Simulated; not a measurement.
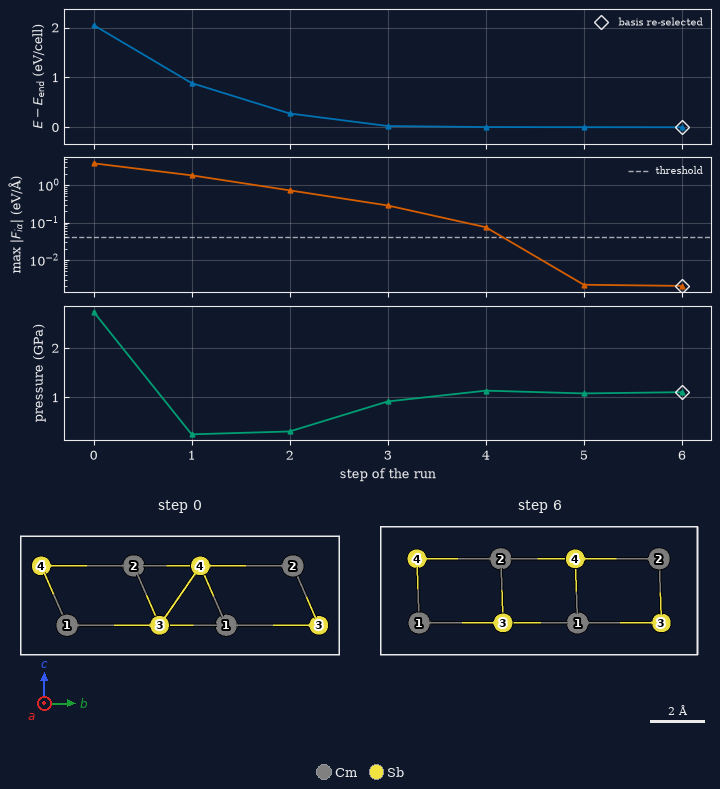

First and last geometry of a relaxation of a crystal of CmSb (built on the CrB type) (coarse preliminary run), with the history of the run. A ball-and-stick model of the conventional cell (2 times the calculation's cell), seen along the a axis. Lengths and directions refer to the drawn axes.

Method: DFT PBE, scalar-relativistic, plane waves, PAW.

The input:
```yaml
crystal:
  lattice:
    - [2.2372850144, -5.9121056555, 0.0]
    - [2.2372850144, 5.9121056555, 0.0]
    - [0.0, 0.0, 4.4090635976]
  atoms:
    - { symbol: Cm, position: [0.85475, 0.14525, 0.25], spin: 7.44 }
    - { symbol: Cm, position: [0.14525, 0.85475, 0.75], spin: 7.44 }
    - { symbol: Sb, position: [0.564, 0.436, 0.25] }
    - { symbol: Sb, position: [0.436, 0.564, 0.75] }
basis:
  ecutwfc: 420
  ecutrho_ratio: 4
kpoints:
  mp_grid: { grid: [4, 4, 4] }
hamiltonian:
  xc: pbe
scf:
  occupations: { method: gaussian, width: 0.05 }
  lower_state_search: "off"
output:
  forces: true
  stress: true
  eigenvalues: true
  populations: true
magnetization:
  spin_polarized: true
relax:
  f_tol: 0.04
  max_steps: 40
  cell: { stress_tol: 0.4, fix: [volume] }
checkpoint:
  read: start.run
  write: ck
  compress: false
  write_wavefunctions: false
  write_every: 100000
```

**Did the run converge, and what did it change?**

It converged. The largest moves relative to the cell, 0.59 Å, are those of Sb3 and Sb4. Sb3 goes along −b. By element the largest moves are Sb 0.59 Å, Cm 0.28 Å. The drawn cell changes at constant volume: a 4.475 → 4.165 Å (−6.9 %), b 11.824 → 11.763 Å (−0.5 %), c 4.409 → 4.761 Å (+8.0 %). Among the contacts that change: Sb3–Sb4 2.674 → 3.584 Å, Cm1–Sb3 3.438 → 3.117 Å, Cm1–Sb3 (another image) 3.336 → 3.461 Å, Cm1–Sb4 3.285 → 3.164 Å. Bonds break: Sb3–Sb4 (2.67 → 3.58 Å). The space group stays Cmcm (No. 63). After 5 accepted moves (6 points after the start) the energy has fallen by 2.049 eV per cell of the calculation. Largest force component: 3.8 eV/Å at the start, 0.002 eV/Å at the end. Pressure: 2.73 GPa at the start and 1.11 GPa at the end. At 1 point the geometry stayed and the basis and grid were re-selected for the new cell (energy shift of 1.2 meV per cell of the calculation at most each time). The run may lie on a higher electronic state than the lowest, so the end point isn't shown to be the ground-state structure.

Time and hardware: the PBE fixed-volume relaxation behind this (4 atoms in its input) took 57 s of wall time on 2 threads (processor not recorded). The program was a development build.
